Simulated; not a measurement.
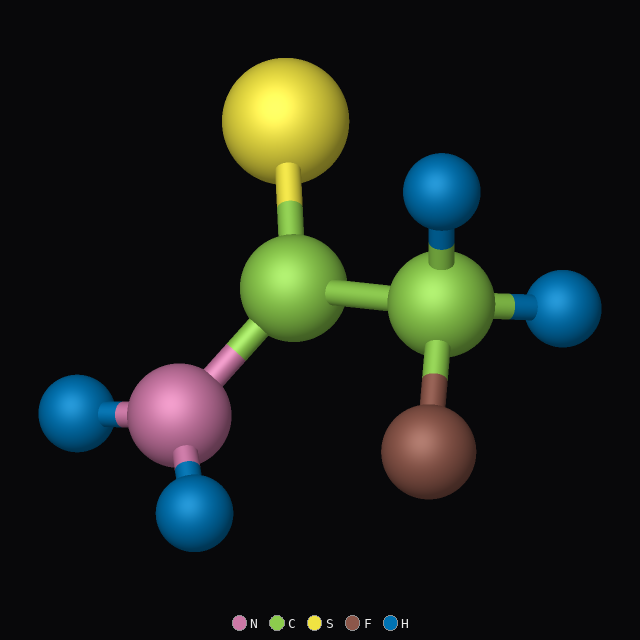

Simulated data, not a measurement (program: the program).

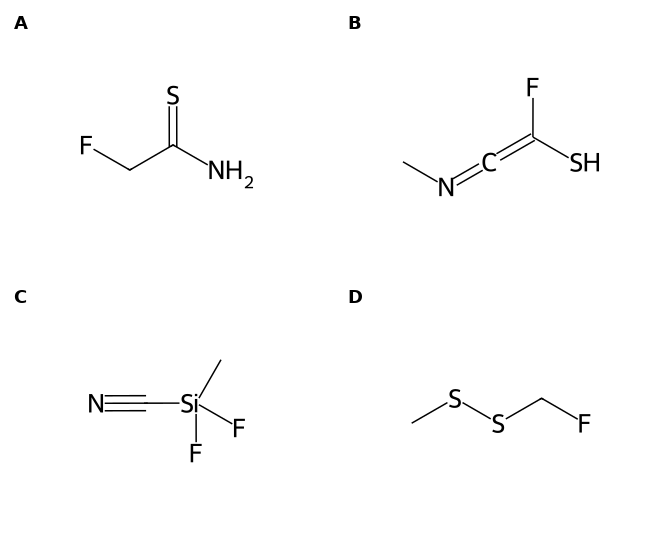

> The first picture shows one of the molecules drawn in the second. Which?

A, `NC(=S)CF`.

Timing: 4 timed runs behind this (inputs of 9 to 10 atoms) needed 8 to 40 s of wall time each, on 2 to 4 threads of Arm Neoverse V1 or Arm Neoverse V2. The hosts were shared with other jobs. The program was a development build.
